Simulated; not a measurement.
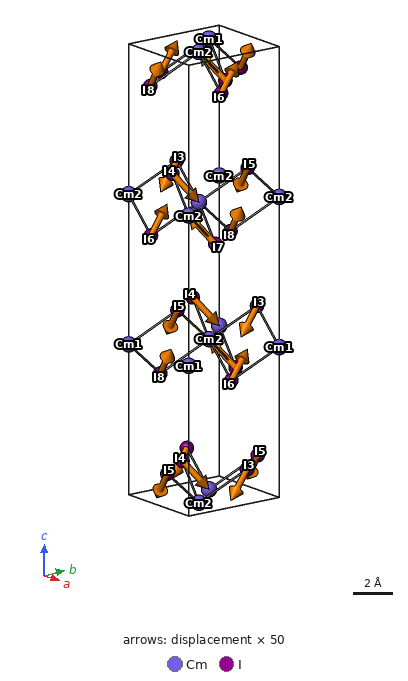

A relaxation of a crystal of CmI3 (built on the BiI3 type). The starting structure is drawn; orange arrows show the displacements, magnified 50 times.

A ball-and-stick model of the conventional cell (3 times the calculation's cell), seen slightly off an axis. Lengths and directions refer to the drawn axes.

Case: volume 53.382 Å^3/atom.

Method: DFT PBE, scalar-relativistic, plane waves, PAW. (plane-wave cutoff 420 eV; k-point mesh 4 × 4 × 4; occupations gaussian; smearing width 0.05 eV; collinear spin; cell relaxed at fixed volume; force threshold 0.04 eV/Å; at most 40 steps)

Question: What happened in the run?

Answer: The energy falls by 24.2 meV per cell of the calculation in 2 accepted moves (3 points after the start). Largest force component: 0.16 eV/Å at the start, 0.0042 eV/Å at the end. The pressure goes from −0.57 to −0.03 GPa. The SCF was repeated once at an unchanged geometry on a basis and grid sized afresh for the cell, which shifted the energy by less than 0.05 meV per cell of the calculation at most. The largest moves relative to the cell, 0.042 Å, are those of I3, I4, I5, I6, I7 and I8. I7 goes along [−3 −3 1]. Cm stays in place. The drawn cell changes at constant volume: a = b 7.891 → 7.894 Å (0.0 %), c 23.759 → 23.743 Å (−0.1 %). Near-neighbour distances that change, for instance: Cm1–I3 3.130 → 3.102 Å. The space group stays R-3 (No. 148). The run may lie on a higher electronic state than the lowest, so the end point isn't shown to be the ground-state structure.

The PBE fixed-volume relaxation behind this (8 atoms in its input) needed 2.6 min of wall time on 4 threads of Arm Neoverse V1, with a peak memory of 1.7 GiB. Launch command: `dft run input.yaml --threads 4 --pin off --max-ram 6144MiB --backend cpu --events-out ev --progress --plain --runs-dir out`. The host was shared, so the time is rough. The program was a development build.
